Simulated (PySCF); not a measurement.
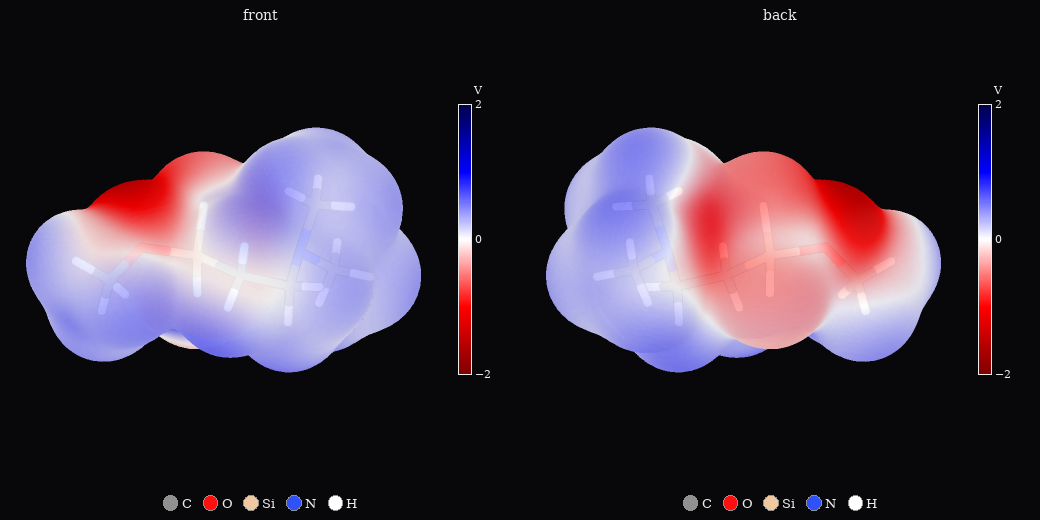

Figure 1: C5H15NOSi. The electrostatic potential painted on the density surface at 0.001 e/bohr³, seen from the front and from behind; red is negative and blue positive.

Geometry: GFN2-xTB.

Method: PBE0/pcSseg-1, SCF density, gas phase, non-relativistic in PySCF 2.14.0.

```xyz
23

C     3.8905   -0.4278    0.0866
O     2.7089   -0.7848    0.7361
Si    1.1686   -0.7754    0.1978
C     0.5963    0.9756   -0.2986
C    -0.7974    0.8738   -0.9057
N    -1.5729   -0.1186   -0.1804
C    -2.0611    0.3898    1.0824
C    -2.6535   -0.6702   -0.9680
H     4.0462   -1.0436   -0.8027
H     3.8756    0.6234   -0.2131
H     4.7172   -0.5881    0.7802
H     0.5623   -1.2956    1.4107
H     1.0246   -1.6391   -0.9805
H     1.2684    1.4412   -1.0219
H     0.5866    1.6316    0.5729
H    -0.7018    0.5222   -1.9355
H    -1.3058    1.8545   -0.9308
H    -2.5314   -0.4225    1.6348
H    -2.7974    1.2002    0.9535
H    -1.2273    0.7647    1.6691
H    -2.2470   -1.1183   -1.8732
H    -3.1498   -1.4496   -0.3909
H    -3.4045    0.0838   -1.2538
```

> Describe the electrostatic potential map.

The most negative region (about −1.5 V) lies over O2, the most positive (about +0.5 V) over the C, H and Si atoms. O2 is a likely acceptor of a hydrogen bond.

> What dipole moment does the calculation give?

Its dipole moment is 2.03 D.

Run time: the PBE0/pcSseg-1 NMR shielding run behind this (23 atoms in its input) needed 98 s of wall time on one thread of Arm Neoverse N1, with a peak memory of 1 GiB. The host was shared with other jobs.
